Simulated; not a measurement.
AlSiH₅OBrCl: several calculations on one system

**1. Relaxation**

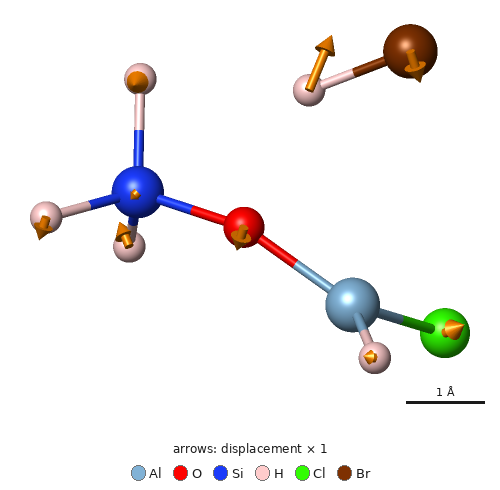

A relaxation of AlSiH5OBrCl. The starting structure is drawn; orange arrows show the displacements, at their true length. The two geometries are superimposed by the best rigid fit.

A ball-and-stick model, seen at a tilt.

The run was meant to prepare an end point of a later path (reaction) calculation, from a guessed geometry; whether the relaxed structure still is that end point isn't judged here.

All numbers below come from RHF/def2-SVP.

Input
```yaml
crystal:
  periodic: [false, false, false]
  atoms:
    - { symbol: Al, position_ang: [-0.147303, -0.16323, 0.02079] }
    - { symbol: O, position_ang: [-0.584499, -0.071456, 1.703666] }
    - { symbol: Si, position_ang: [-1.399025, -0.577063, 3.040293] }
    - { symbol: H, position_ang: [-2.428781, -1.574804, 2.6722] }
    - { symbol: H, position_ang: [-0.457601, -1.191753, 4.001914] }
    - { symbol: H, position_ang: [-2.049797, 0.586201, 3.682798] }
    - { symbol: H, position_ang: [1.341162, -0.212997, -0.41853] }
    - { symbol: Cl, position_ang: [-1.709556, -0.358029, -1.364634] }
    - { symbol: Br, position_ang: [0.111035, 3.282902, 1.059244] }
    - { symbol: H, position_ang: [-0.162935, 2.090729, 1.913358] }
basis:
  gaussian: { orbitals: def2-SVP }
hamiltonian:
  xc: hf
relax:
  f_tol: 0.03
  max_steps: 50
```

Launched with:
```bash
dft run input.yaml --threads 4 --pin off --max-ram 5120MiB --backend cpu --events-out ev --progress --plain --runs-dir out
```

Atoms of which element are displaced furthest, and by how much?

Hydrogen: up to 0.81 Å, against 0.47 Å for bromine.

What happened in the run?

The largest move after the best rigid fit is that of H10, 0.81 Å. By element the largest moves are H 0.81 Å, Br 0.47 Å, Cl 0.38 Å, O 0.37 Å, Si 0.13 Å, Al 0.07 Å. Among the contacts that change: Al1–Br9 3.608 → 3.181 Å, Br9–H10 1.492 → 1.410 Å, Al1–O2 1.741 → 1.686 Å, O2–Si3 1.645 → 1.632 Å. Bond angles that change, for instance: Al1–O2–Si3 153.3° → 175.3°, H7–Al1–Cl8 121.6° → 119.5°. Over 22 accepted moves (26 points after the start) the energy falls by 0.209 eV. The largest force component goes from 1.5 to 0.0037 eV/Å. The line search rejected the trial steps at points 8, 15, 19, 21 of the run, counted from 0. The forces were under the threshold at step 18 (counted from 0), but the run went on from there. The run took 71 s on 4 threads of Intel(R) Xeon(R) Platinum 8259CL CPU @ 2.50GHz (Skylake/Cascade Lake) (shared host), peak memory 0.34 GiB.

Limits of the set-up: the start holds two separate molecules, 2.2 Å apart at their closest, whose relative position is a soft coordinate and is computed without a dispersion correction; Hartree-Fock leaves out electron correlation.

**2. Relaxation**

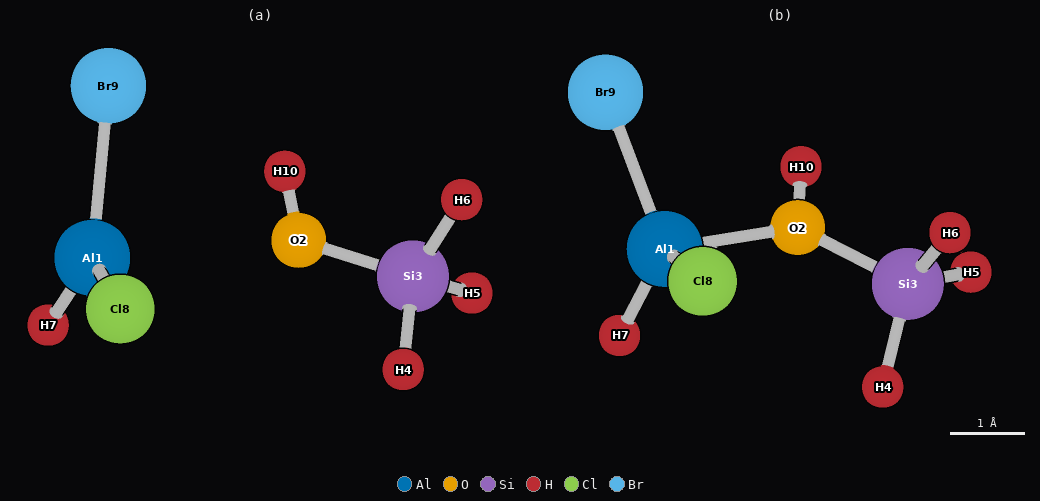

The structure of AlSiH5OBrCl before (left) and after (right) a relaxation, at one scale.

A ball-and-stick model, seen from a free direction.

The run was meant to prepare an end point of a later path (reaction) calculation, from a guessed geometry; whether the relaxed structure still is that end point isn't judged here.

These are results of RHF/def2-SVP, not measurements.

Input
```yaml
crystal:
  periodic: [false, false, false]
  atoms:
    - { symbol: Al, position_ang: [0.007217, 0.627525, -0.644162] }
    - { symbol: O, position_ang: [-0.38278, 0.196626, 2.260447] }
    - { symbol: Si, position_ang: [-1.427347, -0.532864, 3.339973] }
    - { symbol: H, position_ang: [-2.079166, -1.643807, 2.613457] }
    - { symbol: H, position_ang: [-0.682382, -1.059642, 4.509539] }
    - { symbol: H, position_ang: [-2.429614, 0.451984, 3.809988] }
    - { symbol: H, position_ang: [1.244525, -0.279228, -0.906851] }
    - { symbol: Cl, position_ang: [-1.920905, 0.115492, -1.295273] }
    - { symbol: Br, position_ang: [0.308575, 2.809974, 0.243416] }
    - { symbol: H, position_ang: [-0.125424, 1.124439, 2.380566] }
basis:
  gaussian: { orbitals: def2-SVP }
hamiltonian:
  xc: hf
relax:
  f_tol: 0.03
  max_steps: 50
output:
  orbitals: {}
```

Launched with:
```bash
dft run input.yaml --threads 4 --pin off --max-ram 5120MiB --backend cpu --events-out ev --progress --plain --runs-dir out
```

What changed between the two?

Answer. The largest move after the best rigid fit is that of Cl8, 0.93 Å. Largest moves by element: Cl 0.93 Å, H 0.78 Å, Al 0.74 Å, Si 0.38 Å, Br 0.38 Å, O 0.35 Å. Among the contacts that change: Al1–Si3 4.391 → 3.343 Å, Al1–O2 2.962 → 1.954 Å, Al1–Br9 2.375 → 2.309 Å, O2–Si3 1.670 → 1.730 Å. New bonds form, among them: Al1–O2 (2.96 → 1.95 Å). Bond angles that change, for instance: H7–Al1–Cl8 122.4° → 116.5°, O2–Si3–H5 110.5° → 104.9°, H4–Si3–H6 110.9° → 113.7°. Among other motions, groups turn about O2–Si3 by about 45°. The energy falls by 87.3 kJ/mol in 18 geometry steps. The largest force component goes from 1.2 to 0.019 eV/Å. The run took 45 s on 4 threads of Intel(R) Xeon(R) Platinum 8259CL CPU @ 2.50GHz (Skylake/Cascade Lake), with other jobs on the host, peak memory 0.34 GiB.

Limits of the set-up: the start holds two separate molecules, 2.8 Å apart at their closest, whose relative position is a soft coordinate and is computed without a dispersion correction; Hartree-Fock leaves out electron correlation.

**3. Path**

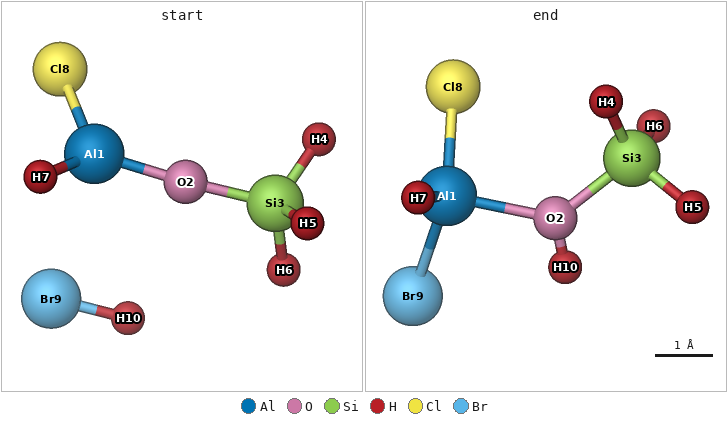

The two relaxed end points of a path for AlSiH₅OBrCl, made up at the start of AlSiH₄OCl and HBr. A ball-and-stick model, seen from a free direction.

Theory: RHF/def2-SVP.

Run with 7 movable images; climbing image; force threshold 0.05 eV/Å; iteration limit 60.

Start:
```xyz
10

Al   -0.0958   -0.1529    0.0633
O    -0.6842   -0.4233    1.6195
Si   -1.3756   -0.7027    3.0714
H    -2.6734   -1.3969    2.9170
H    -0.4876   -1.5266    3.9222
H    -1.6125    0.5923    3.7601
H     1.4224   -0.2516   -0.2710
Cl   -1.5009   -0.0472   -1.5061
Br    0.0796    2.9497    0.7452
H    -0.5593    2.7696    1.9895
```

End:
```xyz
10

Al   -0.1014    0.5768    0.0929
O    -0.3786    0.4731    2.0247
Si   -1.4246   -0.5494    2.9492
H    -1.4145   -1.8406    2.2588
H    -0.8043   -0.6169    4.2831
H    -2.7516    0.0730    3.0157
H     0.9882   -0.4915   -0.2572
Cl   -2.1051    0.1395   -0.5308
Br    0.5342    2.7955    0.0225
H    -0.0297    1.2509    2.4522
```

> Predict the minimum-energy path and its barrier.

The highest point, image 3, lies 0.44 eV above the start and 1.43 eV above the end; the end is at −0.98 eV relative to the start. Breaking: Br9–H10 (1.41 → 1.57 at the top → 2.93 Å). Forming: Al1–Br9 (3.18 → 2.66 at the top → 2.31 Å), O2–H10 (3.22 → 1.41 at the top → 0.95 Å). The band converged in 19 iterations. The largest component of the band force went from 4 to 0.036 eV/Å. The climbing image converged on the top of the path. Its vibrational analysis gives one imaginary mode (1126i cm⁻¹), as a transition state must have.

Energies of the converged images:

```json
{"image": "0", "path (Å)": "0.00", "E (eV)": "0.000"}
{"image": "1", "path (Å)": "0.91", "E (eV)": "0.008"}
{"image": "2", "path (Å)": "1.81", "E (eV)": "0.063"}
{"image": "3", "path (Å)": "2.72", "E (eV)": "0.445"}
{"image": "4", "path (Å)": "3.23", "E (eV)": "-0.577"}
{"image": "5", "path (Å)": "3.74", "E (eV)": "-0.902"}
{"image": "6", "path (Å)": "4.25", "E (eV)": "-0.961"}
{"image": "7", "path (Å)": "4.76", "E (eV)": "-0.976"}
{"image": "8", "path (Å)": "5.27", "E (eV)": "-0.983"}
```

The geometry at the top of the path:

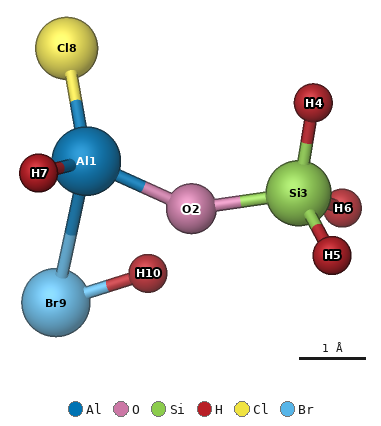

Limits of the set-up: the start holds two separate molecules, 3.0 Å apart at their closest, whose relative position is a soft coordinate and is computed without a dispersion correction; Hartree-Fock leaves out electron correlation.

The run took 4.1 min on 4 threads of Intel(R) Xeon(R) Platinum 8259CL CPU @ 2.50GHz (Skylake/Cascade Lake), on a shared host, peak memory 0.35 GiB.
